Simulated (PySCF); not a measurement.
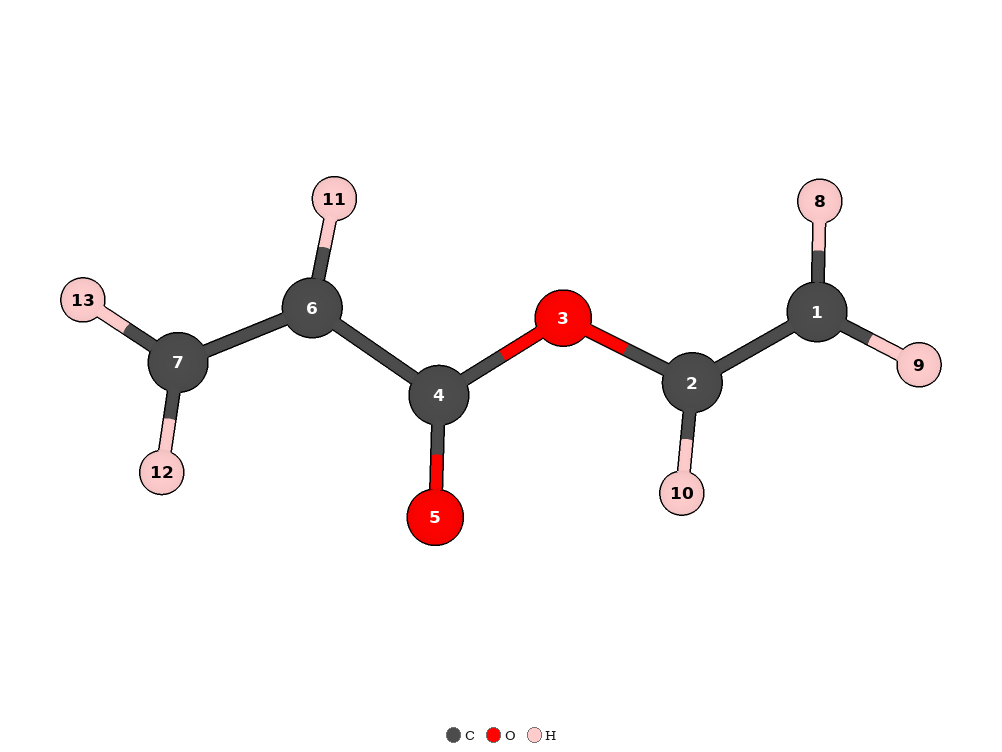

Atoms carry their numbers in the input. The geometry was computed by an optimisation with PBE0-D3(BJ)/def2-SVP. No frequency run is at hand to confirm it as a minimum.

How are the neighbours of atom 7 arranged?

C7 has 3 neighbours (C6 at 1.33, H12 at 1.09, H13 at 1.09 Å); the arrangement is trigonal planar.

How are the neighbours of atom 4 arranged?

C4 has 3 neighbours (O3 at 1.36, O5 at 1.20, C6 at 1.48 Å); the arrangement is trigonal planar.

How are the neighbours of atom 1 arranged?

C1 has 3 neighbours (C2 at 1.33, H8 at 1.09, H9 at 1.09 Å); the arrangement is trigonal planar.

Describe the coordination of atom 6.

C6 has 3 neighbours (C4 at 1.48, C7 at 1.33, H11 at 1.09 Å); the arrangement is trigonal planar.

What is the dihedral angle C2–O3–C4–C6?

179° in size, that is anti.

Timing: the PBE0-D3(BJ)/def2-SVP geometry optimisation behind this (13 atoms in its input) took 36 s of wall time on one thread (processor not recorded).
